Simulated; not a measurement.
# ZrC/YN/Sc, plane by plane

A film of YN between ZrC and Sc, with empty space beyond the electrodes. The atoms were relaxed with PBE.

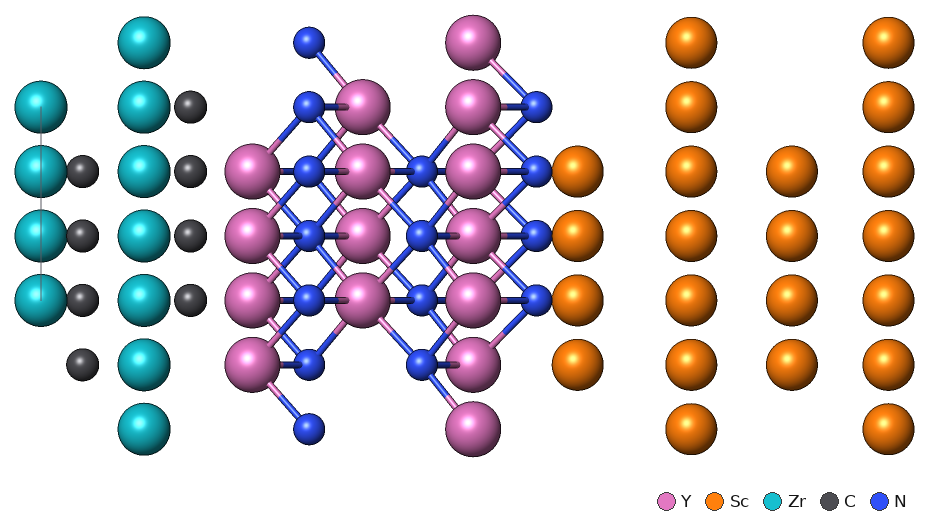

YN has the rock-salt structure here. Left to right the picture shows four planes of ZrC, six planes that each hold Y or N, and four planes of Sc. From its first to its last plane the YN film measures 7.34 Å. Next to it the electrodes' nearest planes stand 1.60 Å away on the left and 1.07 Å on the right. To share one net in the plane, the materials are stretched (+) or compressed (−) along the interface: YN by −4.1 % and Sc by +0.3 %.

| plane | atoms | distance to the next (Å) |
| --- | --- | --- |
| 1 | 1 Zr | 1.08 |
| 2 | 1 C | 1.59 |
| 3 | 1 Zr | 1.20 |
| 4 | 1 C | 1.60 |
| 5 | 1 Y | 1.47 |
| 6 | 1 N | 1.38 |
| 7 | 1 Y | 1.53 |
| 8 | 1 N | 1.33 |
| 9 | 1 Y | 1.64 |
| 10 | 1 N | 1.07 |
| 11 | 1 Sc | 2.94 |
| 12 | 1 Sc | 2.60 |
| 13 | 1 Sc | 2.50 |
| 14 | 1 Sc |  |

Cost of the run (relaxation of atoms, PBE, Y3Zr2Sc4C2N3, 14 atoms, k-mesh 8×8×1, cutoff 420 eV): 39 s of wall time on 4 threads of Arm Neoverse V2, shared host.
